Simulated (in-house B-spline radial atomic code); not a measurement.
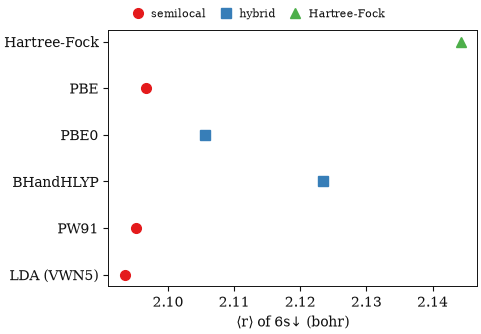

The At²⁺ ion; electrons: [Xe] 4f14 5d10 6s2 6p3 (high spin). All runs are non-relativistic, spin-polarised and spherical, computed with an in-house B-spline radial code. Hartree-Fock is the average over the configuration. The plot shows the mean radius (bohr) of the 6s down orbital by 6 methods.

Q: Rank the methods.

A: The most compact is LDA (VWN5) (2.093) and the most diffuse Hartree-Fock (2.144), a spread of 2.4 %. In order (bohr): LDA (VWN5) (2.093), PW91 (2.095), PBE (2.097), PBE0 (2.106), BHandHLYP (2.123), Hartree-Fock (2.144).

Timing: 6 timed runs behind this took 0.31 to 0.55 s of wall time each (median 0.51 s), on one thread (processor not recorded).
